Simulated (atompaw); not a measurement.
**Pseudopotential generation, with input and output: Cu**

- system: copper (Cu, Z = 29), core [Ne], reference valence 3s2 3p6 3d10 4s1 4p0, valence charge 19.
- method: PAW (atompaw) potential, PBEsol, scalar-relativistic, made with atompaw 4.2.0.5

### Summary

- outcome: generated, with a spurious state above the valence levels; 3p isn't converged at 400 Ry in the Bessel test
- lowest eigenvalue of the overlap operator S in a Bessel basis (separate test): 0.62 (p channel), from a basis that isn't converged for this channel, so the true value can be lower
- overlap eigenvalues printed by atompaw (projector basis): 1.03, 1.25, 2.26, 229, 2.46e+04, 6.48e+08
- share of each valence orbital outside the PAW sphere: 3s 1 %, 4s 93 %, 3p 3 %, 4p 99 %, 3d 20 %
- clearest signs, in the scattering phases, of states that the all-electron atom lacks: p near 1.0 Ry
- range over which the phases arctan(r u′/u) at the test radius agree within 0.05 rad (a looser test near the poles than one of phase shifts): s: up to about 2.5 Ry; p: up to about 0.8 Ry; d: over the whole range computed
- valence energy, all-electron and PAW: −483.8692 and −483.8702 Ry
- hardware: 1 CPU thread, shared host
- wall time: 6.6 s

### Remarks

The Bessel test looks below the valence levels only. The scattering phases show a p state near 1.0 Ry, 1.1 Ry above the channel's reference energy, that the all-electron atom lacks, which is too close to the valence region for the potential to be used. The largest overlap eigenvalue is huge, which shows projectors of very large norm; these can arise where the partial waves of a channel are much alike inside the sphere. In the spherical-Bessel test 3p stands at −4.954 Ry at the top cutoff of 400 Ry, still falling, against −5.292 Ry all-electron. So the potential is too hard for plane waves up to 400 Ry. No cutoff can be given, and the search for ghost states has no verdict.

### Input
```
Cu 29
GGA-PBESOL scalarrelativistic loggrid 1500 logderivrange -10 5 376
4 4 3 0 0 0
4 0 1
4 1 0
0 0 0
c
c
v
v
c
v
v
v
2
1.45 1.45 1.15 0.88
n
n
y
4.95
n
custom polynom2 7 10 vanderbiltortho sinc
3 0 troulliermartins
1.15
1.45
0.90
1.45
1.45
1.45
```

The lines that ask for output files, and the closing END, are left off the end of the input.

Launched with:
```bash
atompaw < Cu.input > Cu.log
```

### The program's output
```
 Completed calculations for Cu (AE)

 Exchange-correlation type: GGA, Perdew-Burke-Ernzerhof modified (PBEsol)

 Radial integration grid is logarithmic
 r0 =   2.8831811E-04 h =   8.3612251E-03   n =      1500 rmax =   8.0000000E+01

 Scalar relativistic calculation

 AEatom converged in  38 iterations
   nz     =  29.00
   delta  =       1.221708528794E-16

 All Electron Orbital energies:
  n  l      occupancy      energy
  1  0      2.0000000E+00 -6.4994694E+02
  2  0      2.0000000E+00 -7.8015014E+01
  3  0      2.0000000E+00 -8.4085999E+00
  4  0      1.0000000E+00 -3.3873043E-01
  2  1      6.0000000E+00 -6.7355992E+01
  3  1      6.0000000E+00 -5.2918638E+00
  4  1      0.0000000E+00 -4.6764102E-02
  3  2      1.0000000E+01 -3.7190131E-01

 Total energy
   Total                    :    -3306.98088775120368

 ---
 Completed calculations for Cu (SC)

 Exchange-correlation type: GGA, Perdew-Burke-Ernzerhof modified (PBEsol)

 Radial integration grid is logarithmic
 r0 =   2.8831811E-04 h =   8.3612251E-03   n =      1500 rmax =   8.0000000E+01

 Scalar relativistic calculation

 SCatom converged in   3 iterations
   nz     =  29.00
   delta  =       5.785997827882E-18

 Valence Electron Orbital energies:
  n  l      occupancy      energy
   3  0      2.0000000E+00 -8.4085999E+00
   4  0      1.0000000E+00 -3.3873043E-01
   3  1      6.0000000E+00 -5.2918638E+00
   4  1      0.0000000E+00 -4.6764102E-02
   3  2      1.0000000E+01 -3.7190131E-01

 Total energy
   Total                    :    -3306.98088776197164
   Valence                  :     -483.86916873740506

 PAW parameters:
       lmax =            2
         rc =    1.4576209869395274
        irc =         1021
   rc_shape =    1.4576209869395274
    rc_vloc =    1.1533135702163577
    rc_core =   0.88249978762813452
   Vloc: Norm-conserving Troullier-Martins with l= 3;e=   0.0000E+00
   Projector type: improved polynomial pseudization + Vanderbilt ortho.
   Sinc^2 compensation charge shape zeroed at rc

 Number of basis functions     6
 No.   n  nodes  l      Energy         Cp coeff         Occ
  1    3    2    0   -0.8408600E+01  0.1731915E+00  0.2000000E+01
  2    4    3    0   -0.3387304E+00  0.5883708E+01  0.1000000E+01
  3    3    1    1   -0.5291864E+01 -0.1296672E+01  0.6000000E+01
  4    4    2    1   -0.4676410E-01  0.9394971E+02  0.0000000E+00
  5    3    0    2   -0.3719013E+00  0.4229649E+01  0.1000000E+02
  6  999    1    2    0.4950000E+01 -0.2061745E+01  0.0000000E+00

 Eigenvalues of overlap operator (in the basis of projectors):
    1        1.03437947E+00
    2        1.24539751E+00
    3        2.26404314E+00
    4        2.29023047E+02
    5        2.45950159E+04
    6        6.47869986E+08

 Orbital leakage outside PAW augmentation regions
   orb  is_core?  %out_of_sphere
   1 0    T           0.00
   2 0    T           0.00
   3 0    F           1.42
   4 0    F          93.19
   2 1    T           0.00
   3 1    F           2.96
   4 1    F          98.74
   3 2    F          19.78

 Summary of PAW energies
   Total valence energy     :   -483.87016681263003
   Smooth energy            :     29.75581674284739
   One center               :   -513.62598355547743
   Smooth kinetic           :     61.57358731486111
   Vloc energy              :    -34.53612192563016
   Smooth exch-corr         :    -12.46984284172690
   One-center xc            :   -119.82929676819136
```

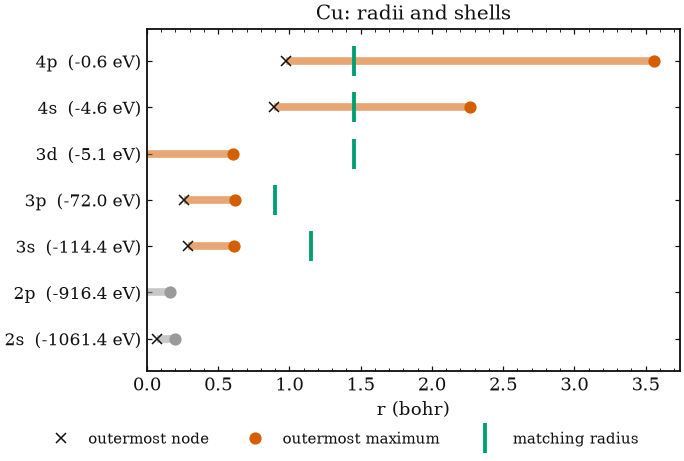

Fig. 1: Outer shells of the all-electron reference atom: each bar runs from the outermost node (or the nucleus) to the outermost maximum of u(r); the tick is the radius chosen for the pseudo-wave. Shells without a tick have no pseudo-wave of their own. Levels, nodes and maxima are from ld1.x, scalar-relativistic.

- Radii against the shells: 3s: 1.15 bohr, outside the maximum; 3p: 0.90 bohr, outside the maximum; 3d: 1.45 bohr, outside the maximum; 4s: 1.45 bohr, between node and maximum; 4p: 1.45 bohr, between node and maximum. In the spherical-Bessel test 3p stands at −4.954 Ry at the top cutoff of 400 Ry, still falling, against −5.292 Ry all-electron. So the potential is too hard for plane waves up to 400 Ry. No cutoff can be given, and the search for ghost states has no verdict.

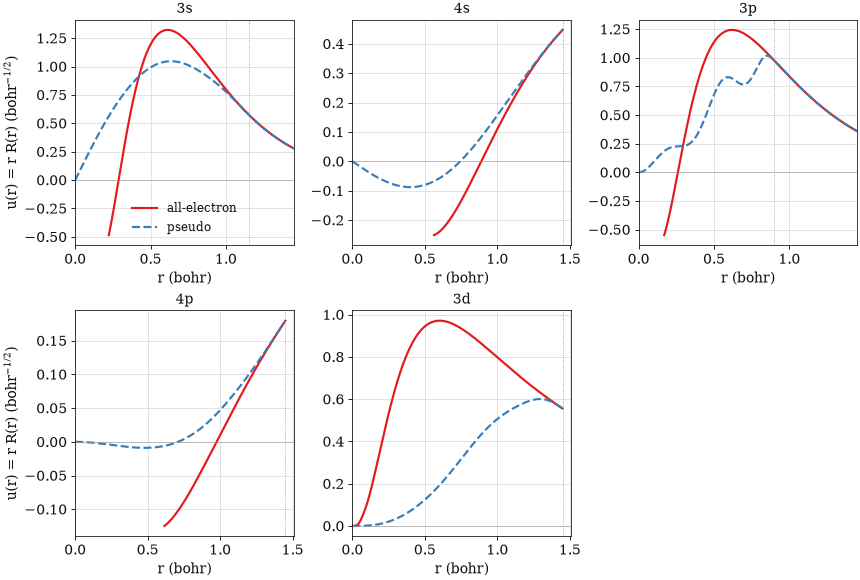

Fig. 2: Partial waves u(r) = r R(r), all-electron (solid) and pseudo (dashed). Dotted lines mark the matching radii. The innermost oscillations of some all-electron curves aren't drawn. Pseudo-waves: 3s has no node; 4s has a node at about 0.7 bohr; 3p has no node; 4p has a shallow node near 0.7 bohr; 3d has no node. A node in 4s is allowed, since a lower shell of the same l is also in the valence.

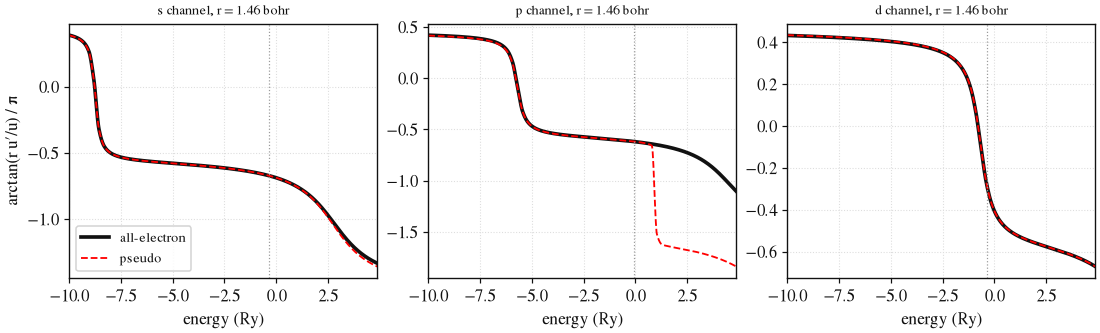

Fig. 3: Unwrapped phase arctan(r u′/u) in units of π against energy, all-electron (solid) and pseudo (dashed); the pseudo phase is matched to the all-electron one at the reference energy. Here u = r R(r). A near-vertical step is a level narrower than the spacing of the points behind the curves. The dotted line marks the reference energy of the channel.

- First channel to depart above its reference energy: the p channel: its phase error passes 0.05 rad 0.8 Ry above its reference energy, against 2.9 Ry for s.
- Range over which the phases agree within 0.05 rad: s: up to about 2.5 Ry; p: up to about 0.8 Ry; d: over the whole range drawn.
